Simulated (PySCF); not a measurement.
**Run report: C$_{5}$H$_{6}$FN, NMR shielding calculation**

- system: C$_{5}$H$_{6}$FN
- method: GIAO PBE0/pcSseg-1 NMR shielding, non-relativistic, gas phase (PySCF 2.14.0)

Some settings of this run were made unusual or wrong on purpose. The geometry comes from this level: GFN2-xTB. Figures and captions count atoms from 1; the log counts them from 0 in places.

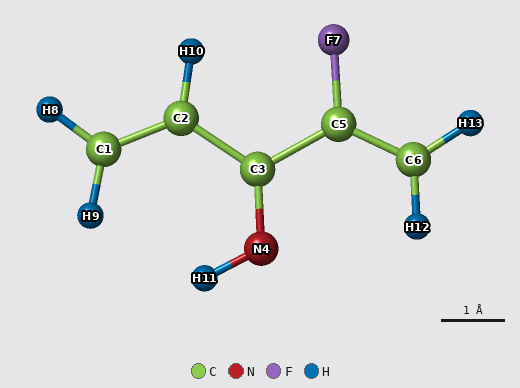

Figure 1. The structure (ball-and-stick view, seen on its broad side; atoms are numbered from 1 in the order of the input).

Input
```
{"job": {"kind": "nmr", "xc": "PBE0", "basis": "pcSseg-1", "pop": true, "scf": {"guess": "random", "max_cycle": 90}}, "charge": 0, "multiplicity": 1}
C     -2.315188     0.550926     0.640475
C     -1.000730     0.711053     0.732974
C     -0.012006    -0.196138     0.126507
N     -0.250111    -1.239096    -0.559184
C      1.409163     0.134193     0.333334
C      2.433029    -0.566321    -0.132893
F      1.645987     1.249894     1.063350
H     -3.001655     1.240588     1.100355
H     -2.765642    -0.270596     0.104650
H     -0.598221     1.550772     1.281077
H     -1.237314    -1.445502    -0.687489
H      2.238810    -1.448993    -0.710762
H      3.449488    -0.270294     0.054103
```

The first line tells a small driver script what to run in PySCF; the rest is the geometry in Å.

Launched with:
```bash
OMP_NUM_THREADS=1 python <driver script> task.json out
```

The program's output
```
start from random orthonormal orbitals
final grid: 110872 points
cycle   1  E = -289.7290913866  dE = -2.196e+02  |g| = 1.606e+01  |ddm| = 3.490e+02
cycle   2  E = -200.8675397721  dE =  8.886e+01  |g| = 1.552e+01  |ddm| = 1.315e+02
cycle   3  E = -287.4296263565  dE = -8.656e+01  |g| = 1.061e+01  |ddm| = 1.377e+02
cycle   4  E = -286.9414910627  dE =  4.881e-01  |g| = 1.055e+01  |ddm| = 5.275e+01
cycle   5  E = -327.7927610738  dE = -4.085e+01  |g| = 7.300e+00  |ddm| = 4.379e+01
cycle   6  E = -347.4728442591  dE = -1.968e+01  |g| = 1.912e+00  |ddm| = 3.981e+01
cycle   7  E = -346.5577002419  dE =  9.151e-01  |g| = 2.728e+00  |ddm| = 3.721e+00
cycle   8  E = -348.1539038101  dE = -1.596e+00  |g| = 5.212e-01  |ddm| = 2.646e+00
cycle   9  E = -348.2086813718  dE = -5.478e-02  |g| = 3.404e-01  |ddm| = 7.829e-01
cycle  10  E = -348.2351611145  dE = -2.648e-02  |g| = 8.527e-02  |ddm| = 4.090e-01
cycle  11  E = -348.2365782913  dE = -1.417e-03  |g| = 4.587e-02  |ddm| = 9.845e-02
cycle  12  E = -348.2369580856  dE = -3.798e-04  |g| = 1.070e-02  |ddm| = 4.009e-02
cycle  13  E = -348.2369839485  dE = -2.586e-05  |g| = 3.309e-03  |ddm| = 1.213e-02
cycle  14  E = -348.2369865515  dE = -2.603e-06  |g| = 7.502e-04  |ddm| = 3.417e-03
cycle  15  E = -348.2369866568  dE = -1.053e-07  |g| = 3.047e-04  |ddm| = 9.539e-04
cycle  16  E = -348.2369866784  dE = -2.159e-08  |g| = 1.055e-04  |ddm| = 3.232e-04
cycle  17  E = -348.2369866810  dE = -2.604e-09  |g| = 3.364e-05  |ddm| = 1.288e-04
cycle  18  E = -348.2369866813  dE = -2.746e-10  |g| = 1.115e-05  |ddm| = 3.796e-05
converged SCF energy = -348.2369866813

GIAO shielding tensors (ppm)
atom      isotropic    diamagn.    paramagn.     s11        s22        s33       span
  0 C       57.250     254.738    -197.488    -61.202     53.076    179.877    241.079
  1 C       54.582     256.016    -201.434    -68.379     64.308    167.816    236.195
  2 C       20.296     253.326    -233.030    -93.770     30.493    124.166    217.935
  3 N      -57.098     326.192    -383.290   -390.156    -57.118    275.979    666.135
  4 C       14.537     250.801    -236.264    -86.643     62.887     67.366    154.010
  5 C       82.825     255.991    -173.167    -18.351     94.540    172.286    190.637
  6 F      298.016     476.227    -178.210    201.958    312.805    379.286    177.328
  7 H       25.685      28.492      -2.807     23.596     24.881     28.578      4.982
  8 H       25.540      32.415      -6.875     22.671     24.657     29.291      6.621
  9 H       24.780      31.744      -6.963     21.814     21.965     30.562      8.748
 10 H       20.203      35.093     -14.890     11.744     22.588     26.277     14.533
 11 H       25.187      31.265      -6.078     22.682     24.504     28.375      5.693
 12 H       26.404      28.193      -1.789     24.076     25.066     30.071      5.995
```

Outcome

```json
{"quantity": "outcome", "value": "converged"}
{"quantity": "total energy", "value": "−348.236987 hartree"}
{"quantity": "HOMO", "value": "−7.30 eV"}
{"quantity": "LUMO", "value": "−2.13 eV"}
{"quantity": "dipole moment", "value": "1.75 D"}
{"quantity": "isotropic shielding, C", "value": "14.5 to 82.8 ppm"}
{"quantity": "isotropic shielding, N", "value": "−57.1 ppm"}
{"quantity": "isotropic shielding, F", "value": "298.0 ppm"}
{"quantity": "isotropic shielding, H", "value": "20.2 to 26.4 ppm"}
{"quantity": "hardware", "value": "1 CPU thread, shared host"}
{"quantity": "wall time", "value": "15 s"}
{"quantity": "peak memory", "value": "0.76 GiB"}
```

Some settings of this run were drawn to be unusual or wrong. It converged; results that depend on the unusual settings are not reference values.

Hardware used: one thread of Arm Neoverse V2. The machine was shared with other jobs.
